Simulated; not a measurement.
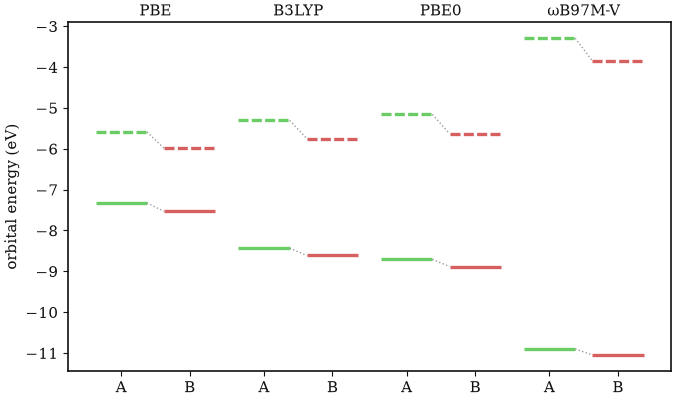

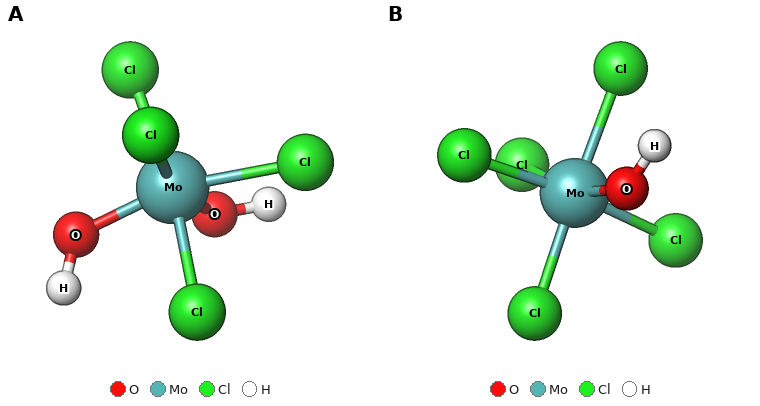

One change: A, MoH₂O₂Cl₄ (SMILES [OH][Mo]([OH])([Cl])([Cl])([Cl])[Cl]), becomes B, MoHOCl₅ (SMILES [OH][Mo]([Cl])([Cl])([Cl])([Cl])[Cl]). OH on Mo is replaced by Cl. HOMO (solid) and LUMO (dashed) computed in def2-TZVPP at PBE0-D4/def2-TZVP geometries, both minima by their frequencies, gas phase.

> What does the change do to HOMO and LUMO?

PBE: the HOMO falls by 0.21 eV, the LUMO falls by 0.40 eV, and the separation goes from 1.74 to 1.55 eV. B3LYP: the HOMO falls by 0.18 eV, the LUMO falls by 0.45 eV, and the separation goes from 3.13 to 2.86 eV. PBE0: the HOMO falls by 0.18 eV, the LUMO falls by 0.47 eV, and the separation goes from 3.55 to 3.25 eV. ωB97M-V: the HOMO falls by 0.15 eV, the LUMO falls by 0.55 eV, and the separation goes from 7.61 to 7.21 eV.

> Do the functionals agree on the effect?

They agree on the direction for both levels; the HOMO shift lies between −0.21 and −0.15 eV and the LUMO shift between −0.55 and −0.40 eV, while the separations themselves differ by up to 5.9 eV between functionals.

Caveats: core potentials past krypton.
